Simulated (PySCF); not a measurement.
System: C$_{2}$H$_{7}$BO$_{4}$Si$_{2}$.

```xyz
16

O    -0.3711    2.2650   -0.0260
C    -0.6582    1.0794   -0.0111
Si   -2.3412    0.3318    0.5552
O    -1.9247   -1.2378    0.3961
Si   -0.4163   -1.6986   -0.0901
C     0.3392    0.0166   -0.4025
B     1.7517    0.3051    0.3207
O     2.1505    1.5460    0.6573
O     2.5383   -0.7623    0.5799
H    -2.6241    0.5998    1.9582
H    -3.4176    0.6228   -0.3815
H     0.1422   -2.4394    1.0311
H    -0.5972   -2.4689   -1.3182
H     0.5521    0.1642   -1.4658
H     1.4970    2.2303    0.4522
H     3.3718   -0.5450    1.0008
```

Geometry: GFN2-xTB.

The calculation used PySCF 2.14.0, PBE0/pcSseg-1, SCF density, gas phase, non-relativistic.

Q: What will maps of the electron density and electron localisation function show?

A: C–O (1.22 Å): ρ is about 3.2 e/Å³ halfway; the ELF peaks at about 0.85 between the atoms; a multiple bond.
C–C (1.51 Å): ρ at the midpoint is about 1.7 e/Å³; the ELF peaks at about 0.95 between the atoms, as expected for a covalent bond.
Si–O (1.63 Å): ρ is about 1.2 e/Å³ halfway; the ELF peaks at about 0.85 between the atoms, as expected for a shared but strongly polarised pair.
C–Si (1.90 Å): ρ is about 0.92 e/Å³ halfway; the ELF peaks at about 0.95 between the atoms (localised, covalent bonding).

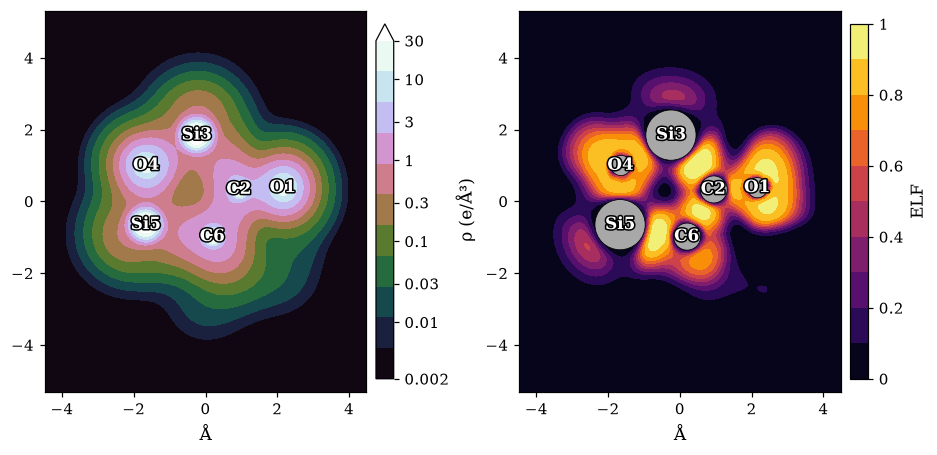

Computed electron density and electron localisation function on the plane of atoms Si3, C2 and C6, in this order. Grey discs cover the atomic cores in the ELF map. 

Time and hardware: the PBE0/pcSseg-1 NMR shielding run behind this (16 atoms in its input) took 44 s of wall time on one thread of Arm Neoverse V2, with a peak memory of 0.91 GiB. The host was shared, so the time is rough.
